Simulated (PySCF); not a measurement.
C4H7NOSi (SMILES N#CCC(=O)C[SiH3])

The calculation's input:

```
{"job": {"xc": "WP04", "basis": "pcSseg-1", "solvent": "chloroform", "kind": "nmr", "pop": true}, "charge": 0, "multiplicity": 1}
N      2.210436     0.014078     2.165699
C      1.787137    -0.532167     1.237227
C      1.235413    -1.181333     0.061488
C      0.349186    -0.307480    -0.849801
O      0.105864    -0.713186    -1.956656
C     -0.216302     0.954606    -0.285705
Si    -1.735243     0.638407     0.820556
H      2.042409    -1.591549    -0.564890
H      0.621063    -2.041826     0.379550
H     -0.541862     1.594568    -1.118941
H      0.522067     1.488931     0.332643
H     -2.822086     0.025626     0.002650
H     -2.189368     1.942617     1.381725
H     -1.369393    -0.291765     1.929791
```

Launched as:

```sh
OMP_NUM_THREADS=1 python ens_run.py task.json out
```

Geometry: PBE0-D3(BJ)/def2-SVP.

Level of theory: PySCF 2.14.0, WP04/pcSseg-1, SCF density, in a chloroform solvent model, non-relativistic.

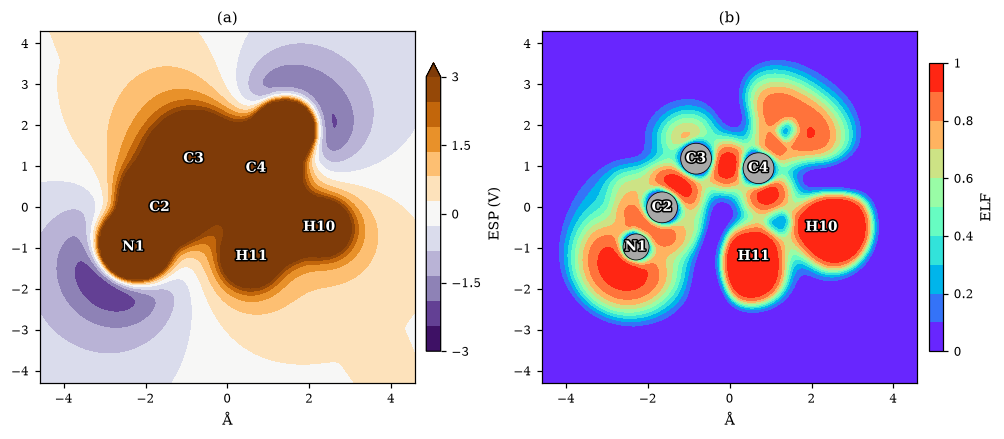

Figure 1. (a) electrostatic potential; (b) ELF on the plane of atoms C2, C3 and C4. Grey discs cover the atomic cores in the ELF map.

Q: What do the fields say about this system?

A: Atoms in the plane: N, C and H. C–N (1.16 Å): the ELF peaks at about 0.85 between the atoms: a short, multiple covalent bond. C–C (1.45 Å): the ELF peaks at about 0.95 between the atoms; localised, covalent bonding. C–C (1.54 Å): the ELF peaks at about 0.95 between the atoms (a shared electron pair). The ELF also peaks beside N1 and O5, away from the bonds: lone-pair regions. In this plane, outside the dense part of the molecule, the potential is most negative (−2.4 V) near N1.

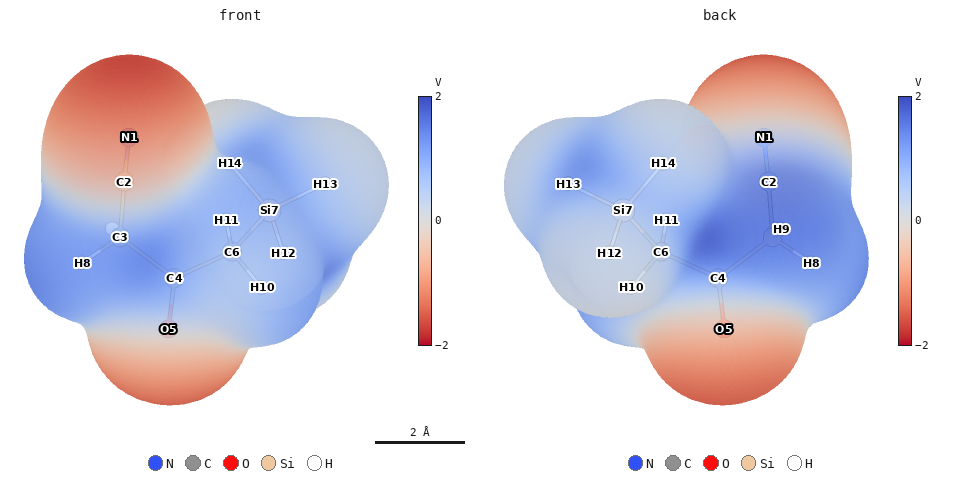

Figure 2. The electrostatic potential painted on the density surface at 0.001 e/bohr³, seen from the front and from behind; red is negative and blue positive.

Q: Which sites attract a positive test charge, and which a negative one?

A: A positive charge is drawn to the negative regions and a negative charge to the positive ones. The most negative region (about −1.7 V) lies over N1, the most positive (about +1.7 V) over C4, Si7 and H9. N1 is a likely acceptor of a hydrogen bond.

Q: How polar is the molecule by this calculation?

A: Its dipole moment is 1.57 D.

Run time: the WP04/pcSseg-1 NMR shielding run behind this (14 atoms in its input) took 54 s on one thread of Intel Xeon at 2.5 GHz, with a peak memory of 1 GiB. The host was shared with other jobs.
